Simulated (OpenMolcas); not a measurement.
# SiH3O (SMILES [O][SiH3]), step by step

Aim: the energy (ROHF/STO-3G), then the energy (CASSCF(3,3)/STO-3G), then a single-point energy (CASPT2(3,3)/STO-3G), then the energy (SC-NEVPT2(3,3)/STO-3G), then a single-point energy (MRCI(3,3)/STO-3G) of SiH3O. 

The calculation is run with OpenMolcas 26.06.

1 further run of the same task is left out (set aside as unsound or not needed).

## (1) The molecule

SiH3O has 5 atoms, charge 0, and is taken as a doublet. SMILES: `[O][SiH3]`. The Si2–H5 distance was set to 2.992 Å, away from the relaxed value. At this shape a bond of the SMILES string is far longer than usual.

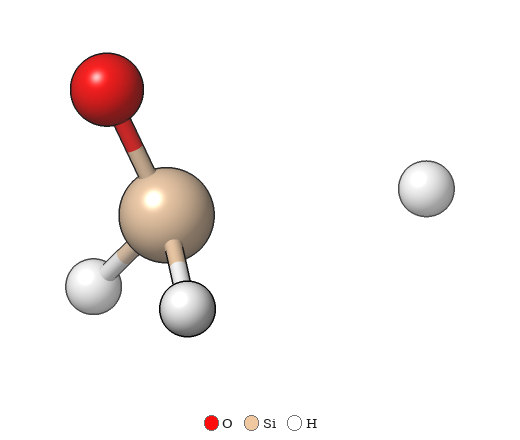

The structure, seen from a chosen angle (oxygen red, silicon light orange, hydrogen white).

## (2) The energy at ROHF/STO-3G (run 1)

File geom.xyz:

```xyz
5

O     -2.399695    -0.850298     0.545596
Si    -1.048935    -1.110308    -0.124744
H     -1.103735    -1.360548    -1.592104
H     -0.297195    -2.277408     0.428316
H      0.917210     1.125960     0.164480
```

File step1.inp:

```
&GATEWAY
BasLib
$CurrDir
Coord
geom.xyz
Basis
STO-3G
Group
NoSym
&SEWARD
&SCF
UHF
Spin
2
Scramble
0.25
PrOrbitals
1 1
&RASSCF
FileOrb
$Project.UnaOrb
Spin
2
Nactel
1 0 0
Inactive
12
Ras2
1
OutOrbitals
Canonical
OrbListing
Nothing
```

The basis set STO-3G is read from a file made from the Basis Set Exchange's data (not shown).

On the command line:

```bash
$ export MOLCAS_MEM=1860
$ pymolcas step1.inp > step1.log
```

The log of the run (excerpt; [...] marks lines left out):

```text
--- Start Module: gateway ---
[...]
--- Stop Module: gateway /rc=_RC_ALL_IS_WELL_ ---
[...]
      Basis functions           17
[...]
--- Start Module: scf ---
[...]
       Convergence after  25 Iterations
[...]
::    Total SCF energy                               -360.9533916030
[...]
      Total spin, S                                     0.5002741391
[...]
--- Stop Module: scf /rc=_RC_ALL_IS_WELL_ ---
[...]
--- Start Module: rasscf ---
[...]
      Number of active orbitals                  1
[...]
      Spin quantum number                      0.5
[...]
      Active orbitals                            1
[...]
      Number of CSFs                             1
[...]
      Number of root(s) required                 1
[...]
      Convergence after  4 iterations
[...]
      printout of CI-coefficients larger than  0.05 for root  1
      energy=    -360.953436
      conf/sym  1     Coeff  Weight
             1  u   1.00000 1.00000
      Natural orbitals and occupation numbers for root  1
      sym 1:   1.000000
      ************************************************************************************************************************
      *                                                    Final results                                                     *
[...]
::    RASSCF root number  1 Total energy:   -360.95343646
[...]
      Total electronic charge=   25.000000
      Total            charge=   -0.000000
[...]
      Dipole Moment (debye):
      Origin of the operator (angstrom)=   -1.4516   -1.0043    0.0900
                   X=  1.9653E+00               Y=  2.1060E-01               Z= -7.3358E-01           Total=  2.1083E+00
      Quadrupole Moment (debye*angstrom):
[...]
--- Stop Module: rasscf /rc=_RC_ALL_IS_WELL_ ---
[...]
```

Wall time 3.3 s (1 thread of Intel Xeon Platinum 8259CL at 2.50GHz (Skylake/Cascade Lake), shared host); peak memory 0.37 GiB.

## (3) A single-point energy at CASSCF(3,3)/STO-3G (run 2)

geom.xyz is that of step 2.

File step2.inp:

```
&GATEWAY
  BasLib = $CurrDir
  Coord = geom.xyz
  Basis = STO-3G
  Group = NoSym

&SEWARD

&RASSCF
  FileOrb = $CurrDir/step1.RasOrb
  Spin = 2
  Nactel = 3 0 0
  Inactive = 11
  Ras2 = 3
  OrbListing = Nothing
  OrbAppear = Compact
```

The basis set STO-3G is read from a file made from the Basis Set Exchange's data (not shown).

On the command line:

```bash
$ export MOLCAS_MEM=1860
$ pymolcas step2.inp > step2.log
```

The log of the run (excerpt; [...] marks lines left out):

```text
--- Start Module: gateway ---
[...]
--- Stop Module: gateway /rc=_RC_ALL_IS_WELL_ ---
--- Start Module: seward ---
[...]
      Basis functions           17
--- Stop Module: seward /rc=_RC_ALL_IS_WELL_ ---
--- Start Module: rasscf ---
[...]
      Number of active orbitals                  3
[...]
      Spin quantum number                      0.5
[...]
      Active orbitals                            3
[...]
      Number of CSFs                             8
[...]
      Number of root(s) required                 1
[...]
      Convergence after 15 iterations
[...]
      printout of CI-coefficients larger than  0.05 for root  1
      energy=    -361.027547
      conf/sym  111     Coeff  Weight
             1  2u0  -0.93189 0.86843
             5  02u  -0.05342 0.00285
             8  0u2  -0.35079 0.12305
      Natural orbitals and occupation numbers for root  1
      sym 1:   1.743000   1.000769   0.256231
      ************************************************************************************************************************
      *                                                    Final results                                                     *
[...]
::    RASSCF root number  1 Total energy:   -361.02754725
[...]
      Total electronic charge=   25.000000
      Total            charge=   -0.000000
[...]
      Dipole Moment (debye):
      Origin of the operator (angstrom)=   -1.4516   -1.0043    0.0900
                   X=  1.4642E+00               Y=  3.3241E-01               Z= -4.7470E-01           Total=  1.5747E+00
      Quadrupole Moment (debye*angstrom):
[...]
--- Stop Module: rasscf /rc=_RC_ALL_IS_WELL_ ---
[...]
```

Wall time 2.4 s (1 thread of Intel Xeon Platinum 8259CL at 2.50GHz (Skylake/Cascade Lake), shared host); peak memory 0.37 GiB.

## (4) The energy at CASPT2(3,3)/STO-3G (run 3)

geom.xyz is that of step 3.

File step3.input:

```
&GATEWAY
BASLIB
$CurrDir
COORD
geom.xyz
BASIS
STO-3G
GROUP
NoSym
&SEWARD
&RASSCF
FILEORB
$CurrDir/step2.RasOrb
SPIN
2
NACTEL
3 0 0
INACTIVE
11
RAS2
3
ORBLISTING
Nothing
ORBAPPEAR
Compact
&CASPT2
IMAGINARY
0.1
FROZEN
6
```

The basis set STO-3G is read from a file made from the Basis Set Exchange's data (not shown).

On the command line:

```bash
$ export MOLCAS_MEM=1860
$ pymolcas step3.input > step3.log
```

The log of the run (excerpt; [...] marks lines left out):

```text
--- Start Module: gateway ---
[...]
--- Stop Module: gateway /rc=_RC_ALL_IS_WELL_ ---
[...]
      Basis functions           17
[...]
--- Start Module: rasscf ---
[...]
      Number of active orbitals                  3
[...]
      Spin quantum number                      0.5
[...]
      Active orbitals                            3
[...]
      Number of CSFs                             8
[...]
      Number of root(s) required                 1
[...]
      Convergence after  4 iterations
[...]
      printout of CI-coefficients larger than  0.05 for root  1
      energy=    -361.027547
      conf/sym  111     Coeff  Weight
             1  2u0  -0.93189 0.86843
             5  02u  -0.05342 0.00285
             8  0u2  -0.35079 0.12305
      Natural orbitals and occupation numbers for root  1
      sym 1:   1.742998   1.000769   0.256233
      ************************************************************************************************************************
      *                                                    Final results                                                     *
[...]
::    RASSCF root number  1 Total energy:   -361.02754725
[...]
      Total electronic charge=   25.000000
      Total            charge=   -0.000000
[...]
      Dipole Moment (debye):
      Origin of the operator (angstrom)=   -1.4516   -1.0043    0.0900
                   X=  1.4642E+00               Y=  3.3244E-01               Z= -4.7473E-01           Total=  1.5748E+00
      Quadrupole Moment (debye*angstrom):
[...]
--- Stop Module: rasscf /rc=_RC_ALL_IS_WELL_ ---
--- Start Module: caspt2 ---
[...]
 ###    WARNING: User changed nr of frozen orbitals.                         ###
 ###############################################################################
[...]
      E2 (Variational):          -0.0566516982
      Total energy:            -361.0841989505
[...]
      Reference weight:           0.97044
[...]
::    CASPT2 Root  1     Total energy:   -361.08419895
[...]
--- Stop Module: caspt2 /rc=_RC_ALL_IS_WELL_ ---
[...]
```

Run time: 2.2 s. Hardware: 1 thread of Intel Xeon Platinum 8259CL at 2.50GHz (Skylake/Cascade Lake), shared host; peak memory 0.37 GiB.

## (5) The energy at SC-NEVPT2(3,3)/STO-3G (run 4)

geom.xyz is that of step 4.

File step4.inp:

```
>>> EXPORT MOLCAS_PRINT=2
&GATEWAY
BasLib=$CurrDir
Coord=geom.xyz
Basis=STO-3G
Group=NoSym
&SEWARD
&RASSCF
FileOrb=$CurrDir/step2.RasOrb
Spin=2
Nactel=3 0 0
Inactive=11
Ras2=3
OrbListing=Nothing
OrbAppear=Compact
&CASPT2
SC-NEVPT2
Frozen=6
```

The basis set STO-3G is read from a file made from the Basis Set Exchange's data (not shown).

On the command line:

```bash
$ export MOLCAS_MEM=1860
$ pymolcas step4.inp > step4.log
```

The log of the run (excerpt; [...] marks lines left out):

```text
--- Start Module: gateway ---
[...]
--- Stop Module: gateway /rc=_RC_ALL_IS_WELL_ ---
[...]
      Basis functions           17
[...]
--- Start Module: rasscf ---
[...]
      Number of active orbitals                  3
[...]
      Spin quantum number                      0.5
[...]
      Active orbitals                            3
[...]
      Number of CSFs                             8
[...]
      Number of root(s) required                 1
[...]
      Convergence after  4 iterations
[...]
      printout of CI-coefficients larger than  0.05 for root  1
      energy=    -361.027547
      conf/sym  111     Coeff  Weight
             1  2u0  -0.93189 0.86843
             5  02u  -0.05342 0.00285
             8  0u2  -0.35079 0.12305
      Natural orbitals and occupation numbers for root  1
      sym 1:   1.742998   1.000769   0.256233
      ************************************************************************************************************************
      *                                                    Final results                                                     *
[...]
::    RASSCF root number  1 Total energy:   -361.02754725
[...]
      Total electronic charge=   25.000000
      Total            charge=   -0.000000
[...]
      Dipole Moment (debye):
      Origin of the operator (angstrom)=   -1.4516   -1.0043    0.0900
                   X=  1.4642E+00               Y=  3.3244E-01               Z= -4.7473E-01           Total=  1.5748E+00
      Quadrupole Moment (debye*angstrom):
[...]
--- Stop Module: rasscf /rc=_RC_ALL_IS_WELL_ ---
--- Start Module: caspt2 ---
[...]
 ###    WARNING: User changed nr of frozen orbitals.                         ###
 ###############################################################################
[...]
      E2 (Variational):          -0.0553453454
[...]
      E2 (Variational):          -0.0552507490
      Total energy:            -361.0827980013
[...]
      Reference weight:           0.97196
[...]
::    SC-NEVPT2 Root  1     Total energy:   -361.08279800
[...]
--- Stop Module: caspt2 /rc=_RC_ALL_IS_WELL_ ---
[...]
```

It took 2.1 s on 1 thread of Intel Xeon Platinum 8259CL at 2.50GHz (Skylake/Cascade Lake), shared host; peak memory 0.37 GiB.

## (6) The energy at MRCI(3,3)/STO-3G (run 5)

geom.xyz is that of step 5.

File step5.inp:

```
>>> EXPORT MOLCAS_PRINT=2
&GATEWAY
BASLIB=$CurrDir
COORD=geom.xyz
BASIS=STO-3G
GROUP=NoSym
&SEWARD
&RASSCF
FILEORB=$CurrDir/step2.RasOrb
SPIN=2
NACTEL=3 0 0
INACTIVE=11
RAS2=3
ORBLISTING=Nothing
ORBAPPEAR=Compact
&MOTRA
LUMORB
FROZEN=6
&GUGA
ELECTRONS=13
SPIN=2
INACTIVE=5
ACTIVE=3
CIALL=1
&MRCI
SDCI
```

The basis set STO-3G is read from a file made from the Basis Set Exchange's data (not shown).

On the command line:

```bash
$ export MOLCAS_MEM=1860
$ pymolcas step5.inp > step5.log
```

The log of the run (excerpt; [...] marks lines left out):

```text
--- Start Module: gateway ---
[...]
--- Stop Module: gateway /rc=_RC_ALL_IS_WELL_ ---
[...]
      Basis functions           17
[...]
      Number of active orbitals                  3
[...]
      Spin quantum number                      0.5
[...]
      Active orbitals                            3
[...]
      Number of CSFs                             8
[...]
      Number of root(s) required                 1
[...]
      Convergence after  4 iterations
[...]
      printout of CI-coefficients larger than  0.05 for root  1
      energy=    -361.027547
      conf/sym  111     Coeff  Weight
             1  2u0  -0.93189 0.86843
             5  02u  -0.05342 0.00285
             8  0u2  -0.35079 0.12305
      Natural orbitals and occupation numbers for root  1
      sym 1:   1.742998   1.000769   0.256233
      ************************************************************************************************************************
      *                                                    Final results                                                     *
[...]
::    RASSCF root number  1 Total energy:   -361.02754725
[...]
      Dipole Moment (debye):
      Origin of the operator (angstrom)=   -1.4516   -1.0043    0.0900
                   X=  1.4642E+00               Y=  3.3244E-01               Z= -4.7473E-01           Total=  1.5748E+00
      Quadrupole Moment (debye*angstrom):
[...]
      *** WARNING: Default frozen orbitals is overwritten by user input.
      *** Default values:   3
[...]
--- Start Module: guga ---
[...]
--- Stop Module: guga /rc=_RC_ALL_IS_WELL_ ---
--- Start Module: mrci ---
[...]
       (But an ACPF correction will be computed)
       USE THE DEFAULT ACPF G-VALUE GFAC=  0.15384615384615385
[...]
                      CI ENERGY:  -361.10449504
[...]
                ACPF CORRECTION:    -0.00419576
[...]
      Total electronic charge=   25.000000
      Total            charge=   -0.000000
[...]
     ACPF CORRECTION:     -0.00419576
[...]
  CI State   1     Total energy:   -361.10449504     QDav:     -0.00500828     QACPF:     -0.00419576
[...]
--- Stop Module: mrci /rc=_RC_ALL_IS_WELL_ ---
[...]
```

Wall time 2.5 s (1 thread of Intel Xeon Platinum 8259CL at 2.50GHz (Skylake/Cascade Lake), shared host); peak memory 0.37 GiB.

## (7) Outcome

```
                                                    quantity          value
                            run 1, ROHF/STO-3G: total energy  -360.95344 Eh
                           run 1, ROHF/STO-3G: dipole moment         2.11 D
                     run 2, CASSCF(3,3)/STO-3G: total energy  -361.02755 Eh
   run 2, CASSCF(3,3)/STO-3G: dipole moment (CASSCF density)         1.57 D
                     run 3, CASPT2(3,3)/STO-3G: total energy  -361.08420 Eh
   run 3, CASPT2(3,3)/STO-3G: dipole moment (CASSCF density)         1.57 D
                  run 4, SC-NEVPT2(3,3)/STO-3G: total energy  -361.08280 Eh
run 4, SC-NEVPT2(3,3)/STO-3G: dipole moment (CASSCF density)         1.57 D
                       run 5, MRCI(3,3)/STO-3G: total energy  -361.10450 Eh
     run 5, MRCI(3,3)/STO-3G: dipole moment (CASSCF density)         1.57 D
```

Mulliken charges (run 2, CASSCF(3,3)/STO-3G) run from -0.37 on O1 to +0.70 on Si2; they depend strongly on the basis. Mulliken charges (run 3, CASPT2(3,3)/STO-3G) of the CASSCF density run from -0.37 on O1 to +0.70 on Si2; they depend strongly on the basis. Mulliken charges (run 4, SC-NEVPT2(3,3)/STO-3G) of the CASSCF density run from -0.37 on O1 to +0.70 on Si2; they depend strongly on the basis. Mulliken charges (run 5, MRCI(3,3)/STO-3G) of the CASSCF density run from -0.37 on O1 to +0.70 on Si2; they depend strongly on the basis.
